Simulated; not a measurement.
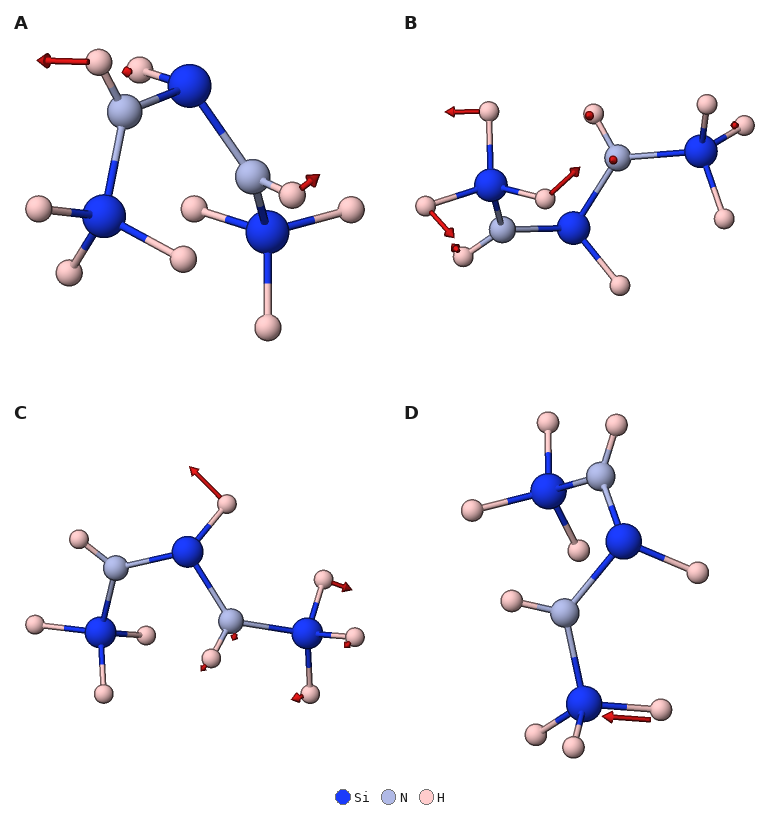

4 normal modes of one molecule or complex, as arrows. The species is neutral and a spin doublet. Harmonic vibrations computed with UKS PBE0-D4/def2-TZVP at a stationary point of the same level.

### Match the panels to the wavenumbers 139 cm⁻¹, 338 cm⁻¹, 827 cm⁻¹, 2249 cm⁻¹.

A: 338 cm⁻¹, a torsion or out-of-plane motion in which bond lengths and bond angles hardly change
B: 139 cm⁻¹, a torsion or out-of-plane motion in which bond lengths and bond angles hardly change
C: 827 cm⁻¹, H–Si–N bending
D: 2249 cm⁻¹, Si–H stretching

Cost: the PBE0-D4/def2-TZVP vibrational analysis behind this took 3.3 min of wall time on one NVIDIA H100 GPU, with 4 threads of AMD EPYC 7R13. Shared host and GPU; development build.
